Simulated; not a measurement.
Single-point calculation of Zr

Zr (P6₃/mmc, 2 atoms in the cell), computed with DFT, PBE, PAW with the program's default frozen-core files, scalar-relativistic, no spin polarisation.

Its volume is 0.91 times that of the source entry. It belongs to a series of runs on one base structure; here: volume scaled by 0.906, to set the pressure. Figures and captions count atoms from 1; the log counts them from 0 in places.

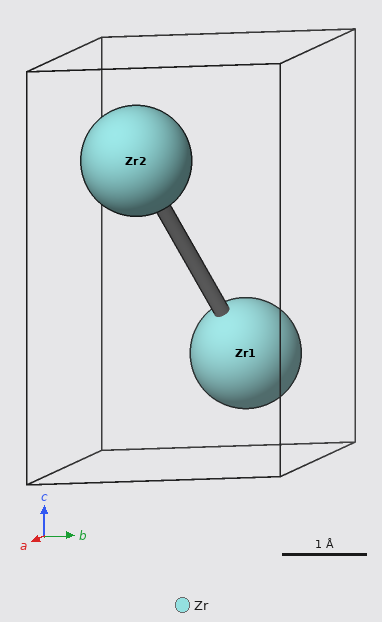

The structure (ball-and-stick view of the cell of the calculation, seen slightly off an axis; atoms are numbered from 1 in the order of the input).

**The input**
```yaml
crystal:
  lattice:
    - [3.1272593996, 0.0, 0.0]
    - [-1.5636296998, 2.7082860842, 0.0]
    - [0.0, 0.0, 5.0047676269]
  atoms:
    - { symbol: Zr, position: [0.3333333333, 0.6666666667, 0.25] }
    - { symbol: Zr, position: [0.6666666667, 0.3333333333, 0.75] }
kpoints:
  mp_grid: { grid: [14, 14, 8] }
scf:
  occupations: { method: fermi_dirac, width: 0.05 }
hamiltonian:
  xc: pbe
  pseudopotentials: { kind: paw }
output:
  forces: true
  stress: true
  eigenvalues: true
  write_density: true
  write_potential: true
  elf: true
  volumetric_format: npy
```

Run on 1 thread of Intel Xeon (Granite Rapids), 64 GiB of memory available, shared host.

Run as:
```bash
dft run input.yaml --threads 1 --pin off --max-ram 3584MiB --backend cpu --events-out ev --progress --plain --runs-dir out
```

**Log**
```
Engine: dft, x86_64-unknown-linux-gnu
Pseudopotentials: kind: paw
Pseudopotential: Zr, paw, valence charge 12, recommended cutoff 420 eV (normal), Zr.paw
Functional definition: PBE
  parameter kappa = 0.804
  parameter beta = 0.06672455060314922
  exchange = pbe_x(kappa = kappa, mu = beta*pi^2/3)
  correlation = pbe_c(beta = beta)
Crystal: 2 atoms, lattice volume = 42.388 Å³
Basis set: ecut = 420 eV, 833 PW (Γ), exchange–correlation on 48×48×72 points (8 copies of the dense FFT grid, shifted against one another)
Bands: 16, of which v1, the nominal top of the filled ones, is band 12 counted from 1 (11 counted from 0)
Symmetry: 24 space group operations
Space group: P63/mmc (ITA 194), of the structure as read, at distance tolerance 3.5e-5 Å
k-points: 120 of 1568
Non-local potential: Zr, projectors of the file, l = 0: 3, l = 1: 2, l = 2: 2, l = 3: 2
PAW form: soft (Blöchl's): semilocal exchange-correlation on the pseudo side does not see the compensation charge
PAW one-centre angular grid: Zr, 590 points (default); XC on 64 Gauss nodes
Initial density: superposition of atomic densities (neutral atoms: chi_scale 0, normalization atom), corrected by the library's trained network
Initial wavefunctions: pseudopotential atomic-orbital guess
Functional: x = pbe(κ = 0.804, μ = 0.2195149727645171), c = pbe(β = 0.06672455060314922)
SCF iter   1: F=—  HF=-8367.540214 eV  |F-HF|=—  |Δ(HF+E_count)|=         —  Δρ=3.17e-3  dr2=1.30e-3  ethr=1.77e-3  ⟨swp⟩=4.8  Hψ=8204  notcnv=0
preconditioner: auto → none  [metal: Δε(μ)=0.009 eV  Ē_g=3.396 eV  σ=0.050 eV  W_gap=0.05  n_scr=8 (ndim 8)  ℏωp=16.1 eV  f_vac=0.000  D(μ)=2.17/eV (n_scr^D=22)  sad-step TF]
SCF iter   2: F=—  HF=-8367.540205 eV  |F-HF|=—  |Δ(HF+E_count)|=   9.05e-6  Δρ=1.91e-3  dr2=5.30e-4  ethr=5.44e-6  ⟨swp⟩=2.8  Hψ=4242  notcnv=0
SCF iter   3: F=—  HF=-8367.540671 eV  |F-HF|=—  |Δ(HF+E_count)|=   4.66e-4  Δρ=3.96e-4  dr2=5.20e-5  ethr=2.21e-6  ⟨swp⟩=3.0  Hψ=3399  notcnv=0
SCF iter   4: F=—  HF=-8367.540644 eV  |F-HF|=—  |Δ(HF+E_count)|=   2.66e-5  Δρ=1.22e-4  dr2=3.45e-6  ethr=2.17e-7  ⟨swp⟩=3.0  Hψ=3417  notcnv=0
SCF iter   5: F=—  HF=-8367.540643 eV  |F-HF|=—  |Δ(HF+E_count)|=   8.66e-7  Δρ=1.82e-5  dr2=1.07e-7  ethr=1.44e-8  ⟨swp⟩=2.0  Hψ=3248  notcnv=0
SCF iter   6: F=-8367.540643 eV  HF=-8367.540643 eV  |F-HF|=8.57e-10  |Δ(HF+E_count)|=   4.08e-8  Δρ=2.11e-6  dr2=1.63e-9  ethr=4.17e-10  ⟨swp⟩=7.0  Hψ=10287  notcnv=0
SCF 1 converged in 6 iterations: F = -8367.540643 eV  dr2 = 1.63e-9
  greatest PAW one-centre occupation: 0.996 electrons in one spin orbital (limit 2), on the Zr atom at site 1 (counted from 0), in its partial waves of l = 0
```

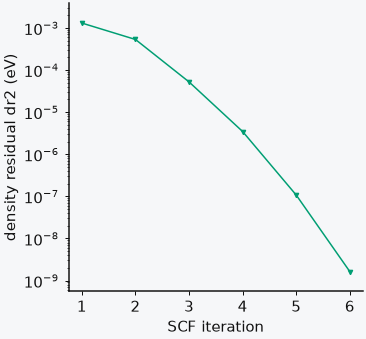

Convergence of the self-consistent field: density residual dr2 against the SCF iteration. The residual falls at every step.

```
SCF converged after 6 iterations
Free energy (F): -8367.540643 eV
Harris-Foulkes:  -8367.540643 eV  (|F-HF|=8.57e-10)
Internal energy: -8367.522784 eV  (E = F + TS)
E sigma→0 (E₀):  -8367.531713 eV
Entropy (-TS):   -0.017860 eV (-8.930 meV/atom)
Fermi energy:    15.611234 eV
--- Per-component energies (eV) ---
  E_band       = -153.382089
  E_kinetic    = 671.076054
  E_local      = -1165.287528  (includes V_loc(G=0)·N_el)
  E_nonlocal   = 161.911557
  E_hartree    = 362.383234
  E_xc         = -324.986078
  E_vxc        = -384.137626  (∫ρ·V_xc dr)
  E_paw        = -5908.717536  (= ΣΔE_a)
  E_vpaw       = -161.710673  (= ΣTr[D̂ρ^β])
  E_aug_tail   = 0.000050  (compensation charges beyond the density's cutoff)
  E_ewald      = -2163.902536
  E_smearing   = -0.017860  (= −TS)
  E_closure    = 0.000000  (closes the sum)
  Σ components = -8367.540643   (vs F -8367.540643, Δ=0.00e0)
--- Forces (eV/Å), atoms counted from 1 ---
  atom   1  Zr    -0.00000000    -0.00000000    -0.00000000
  atom   2  Zr     0.00000000     0.00000000     0.00000000
  max |Σ_I F_I| component: 9.25e-18 eV/Å
--- Stress (GPa, compression-positive) ---
       10.399148      -0.000000      -0.000000
        0.000000      10.399148       0.000000
       -0.000000       0.000000      11.650416
  P = ⅓ Tr σ = 10.8162 GPa (108.162 kbar)
--- Band table (eV; the first three rows and the last of 120) ---
  k-point 0: bands = ["-33.0596", "-32.8357", "-11.7689", "-10.6102", "-10.6102", "-10.4280", "-10.4280", "-10.4274", "9.8052", "12.3025", "16.4686", "16.4686", "16.5943", "17.1293", "17.2457", "17.2457"]
  k-point 1: bands = ["-33.0513", "-32.8445", "-11.7216", "-10.6034", "-10.6034", "-10.4830", "-10.4351", "-10.4351", "9.9502", "12.3132", "16.3953", "16.3953", "16.4823", "16.8499", "17.1358", "17.1358"]
  k-point 2: bands = ["-33.0275", "-32.8692", "-11.5857", "-10.6390", "-10.5838", "-10.5838", "-10.4550", "-10.4550", "10.3618", "12.2948", "16.1894", "16.2374", "16.2887", "16.2887", "16.8766", "16.8766"]
  k-point 119: bands = ["-32.8056", "-32.8056", "-11.4835", "-11.4835", "-11.1486", "-11.1486", "-10.6439", "-10.6439", "13.7483", "13.7483", "14.4248", "14.4248", "15.6459", "15.6459", "17.7863", "17.7863"]
```

**File rho_z.tsv**
```
# z_ang	rho[e/angstrom^3]
# format = dft-planar-average/11
# lattice	3.127259400	0.000000000	0.000000000
# lattice	-1.563629700	2.708286084	0.000000000
# lattice	0.000000000	0.000000000	5.004767627
# sites	2
# site	40	0.000000000	1.805524056	1.251191907
# site	40	1.563629700	0.902762028	3.753575720
0.000000	1.946805e-1
0.139021	2.031462e-1
0.278043	2.341717e-1
0.417064	3.035982e-1
0.556085	4.267838e-1
0.695107	5.988910e-1
0.834128	7.829511e-1
0.973149	9.276863e-1
1.112171	1.006647e0
1.251192	1.029145e0
1.390213	1.006647e0
1.529235	9.276863e-1
1.668256	7.829511e-1
1.807277	5.988910e-1
1.946299	4.267838e-1
2.085320	3.035982e-1
2.224341	2.341717e-1
2.363362	2.031462e-1
2.502384	1.946805e-1
2.641405	2.031462e-1
2.780426	2.341717e-1
2.919448	3.035982e-1
3.058469	4.267838e-1
3.197490	5.988910e-1
3.336512	7.829511e-1
3.475533	9.276863e-1
3.614554	1.006647e0
3.753576	1.029145e0
3.892597	1.006647e0
4.031618	9.276863e-1
4.170640	7.829511e-1
4.309661	5.988910e-1
4.448682	4.267838e-1
4.587704	3.035982e-1
4.726725	2.341717e-1
4.865746	2.031462e-1
```

**File v_z.tsv**
```
# z_ang	v_es[eV]	v_tot[eV]
# format = dft-planar-average/11
# xc	pbe
# density_cutoff_ev	1680
# datasets	Zr=:simpson_from_first_knot:soft
# lattice	3.127259400	0.000000000	0.000000000
# lattice	-1.563629700	2.708286084	0.000000000
# lattice	0.000000000	0.000000000	5.004767627
# sites	2
# site	40	0.000000000	1.805524056	1.251191907
# site	40	1.563629700	0.902762028	3.753575720
0.000000	1.457488e1	5.136326e0
0.139021	1.423162e1	4.747570e0
0.278043	1.317310e1	3.442317e0
0.417064	1.128602e1	1.022054e0
0.556085	8.480400e0	-2.538494e0
0.695107	5.079274e0	-6.795598e0
0.834128	1.693736e0	-1.098616e1
0.973149	-1.117100e0	-1.442587e1
1.112171	-2.960495e0	-1.665079e1
1.251192	-3.603672e0	-1.741864e1
1.390213	-2.960495e0	-1.665079e1
1.529235	-1.117100e0	-1.442587e1
1.668256	1.693736e0	-1.098616e1
1.807277	5.079274e0	-6.795598e0
1.946299	8.480400e0	-2.538494e0
2.085320	1.128602e1	1.022054e0
2.224341	1.317310e1	3.442317e0
2.363362	1.423162e1	4.747570e0
2.502384	1.457488e1	5.136326e0
2.641405	1.423162e1	4.747570e0
2.780426	1.317310e1	3.442317e0
2.919448	1.128602e1	1.022054e0
3.058469	8.480400e0	-2.538494e0
3.197490	5.079274e0	-6.795598e0
3.336512	1.693736e0	-1.098616e1
3.475533	-1.117100e0	-1.442587e1
3.614554	-2.960495e0	-1.665079e1
3.753576	-3.603672e0	-1.741864e1
3.892597	-2.960495e0	-1.665079e1
4.031618	-1.117100e0	-1.442587e1
4.170640	1.693736e0	-1.098616e1
4.309661	5.079274e0	-6.795598e0
4.448682	8.480400e0	-2.538494e0
4.587704	1.128602e1	1.022054e0
4.726725	1.317310e1	3.442317e0
4.865746	1.423162e1	4.747570e0
```

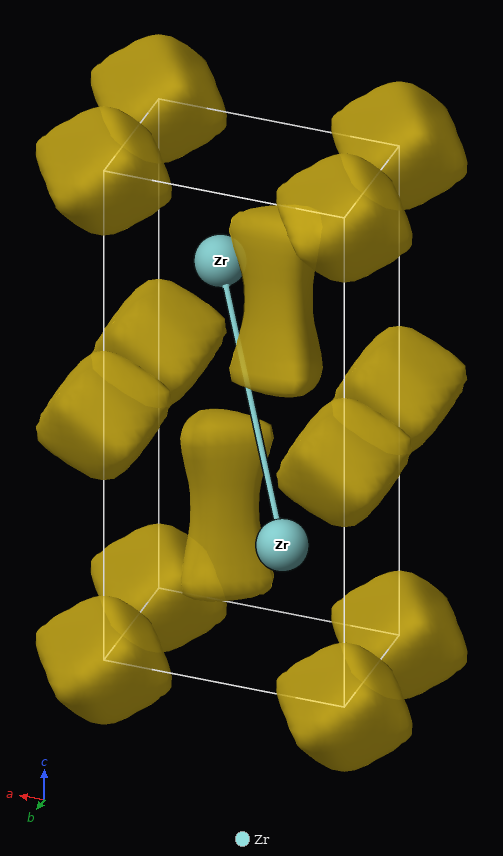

Isosurface of the ELF at 0.5 (yellow), seen at an oblique angle. Only the valence region is drawn (cores and ρ < 0.01 e/Å³ removed). Sticks mark near contacts. The outline is the cell set on symmetry axes. Along the contacts the grid gives the following. Zr–Zr (3.09 Å): the ELF is about 0.20 at the midpoint; no shared electron pair. Zr–Zr (3.13 Å): the ELF is about 0.20 at the midpoint (no localised pair between them). The fields are those of the smooth PAW valence density.

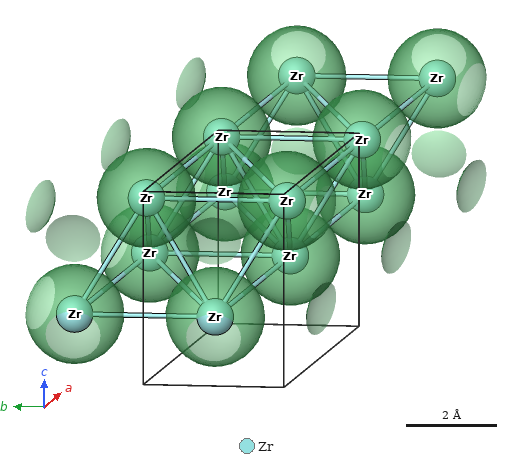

Isosurface of the valence charge density (pseudo) at 0.4 e/Å³ (green), seen at an oblique angle. Sticks mark near contacts. The outline is the cell set on symmetry axes. At this value the density breaks into separate islands; it holds about 70 % of the electrons treated as valence (semicore included). It is pinched off along the Zr–Zr (3.09 Å) and Zr–Zr (3.13 Å) contacts. On the grid the lowest density along these lines, outside the cores, is 0.19 e/Å³ (Zr–Zr, 3.09 Å) and 0.19 e/Å³ (Zr–Zr, 3.13 Å).

**Summary**

- outcome: converged
- space group (tolerance 0.01 Å): P6₃/mmc (194)
- electrons treated: 24
- free energy: −8367.5406 eV
- Fermi energy: 15.611 eV
- pressure: 10.82 GPa
- largest force (length of the vector): under 0.001 eV/Å
- wall time: 2.6 s
- peak memory: 0.39 GiB

The cell is under a pressure of 10.8 GPa at this level, so it is not at its equilibrium volume.
